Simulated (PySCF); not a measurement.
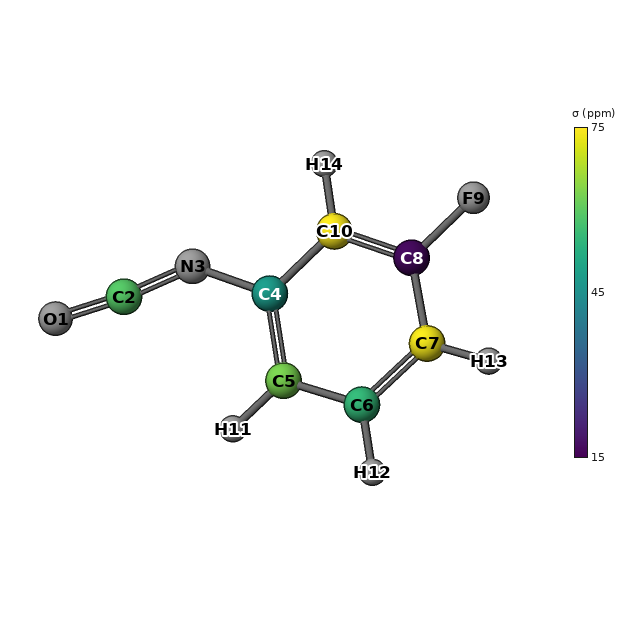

Atoms are coloured by their isotropic NMR shieldings (C only, the others grey). The computed structure is the end point of a PBE0-D3(BJ)/def2-TZVP optimisation. No frequency run is at hand to confirm it as a minimum. Method: GIAO KT3/pcSseg-2 NMR shielding, non-relativistic, gas phase (PySCF 2.14.0).

Q: Which C atom is the most shielded (lowest chemical shift)?

A: C10 (74.5 ppm).

Q: Which C atom is the least shielded (highest chemical shift)?

A: C8 (16.8 ppm).

Q: How wide is the range of C shifts?

A: 57.7 ppm.

List the isotropic NMR shieldings of the C atoms.

```json
{"atom": "C2", "σ (ppm)": "59.3"}
{"atom": "C4", "σ (ppm)": "47.7"}
{"atom": "C5", "σ (ppm)": "63.0"}
{"atom": "C6", "σ (ppm)": "55.1"}
{"atom": "C7", "σ (ppm)": "73.9"}
{"atom": "C8", "σ (ppm)": "16.8"}
{"atom": "C10", "σ (ppm)": "74.5"}
```

Timing: the KT3/pcSseg-2 NMR shielding run behind this (14 atoms in its input) took 1.7 min of wall time on 2 threads of Intel Xeon Platinum 8259CL, with a peak memory of 2 GiB. The host was shared, so the time is rough.
